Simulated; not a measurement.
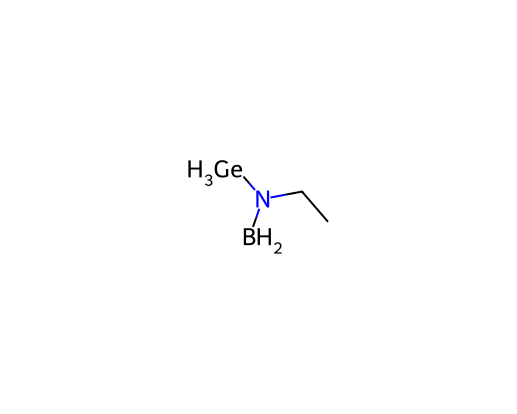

Structural formula above. Computed geometry: PBE-D4/def2-SVP optimisation. No frequency run is at hand to confirm it as a minimum.

What does the molecule look like in three dimensions?

The molecule is C2H10BGeN. Its SMILES string is `B[N]([GeH3])CC`. Among its groups: B–H bond. The point group is C1. Coordination: 1 B trigonal planar; 1 N trigonal planar; 1 Ge tetrahedral; 2 C tetrahedral.

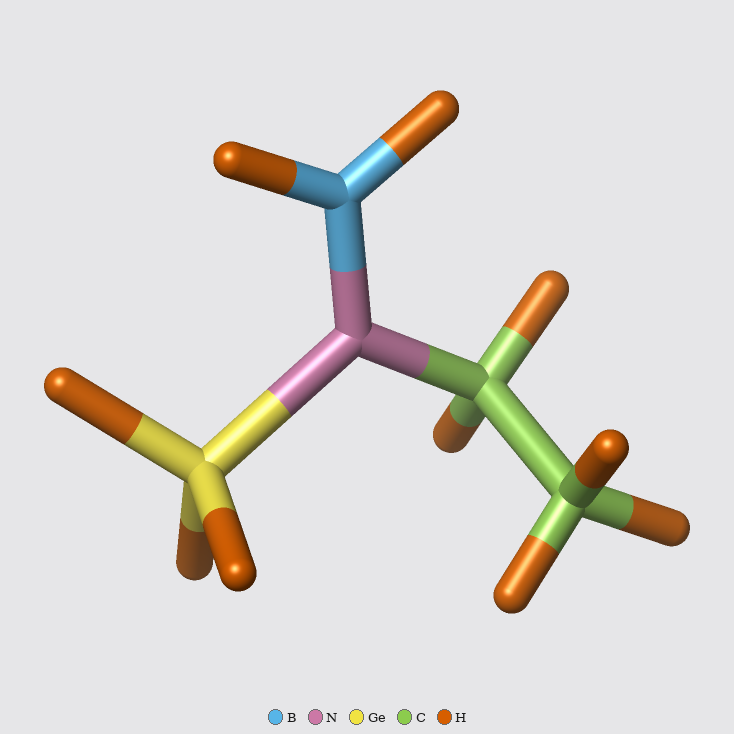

Cost: the calculation behind this (15 atoms in its input) took 84 s of wall time on 2 threads of AMD EPYC 7R13. The host was shared, and the program was a development build.
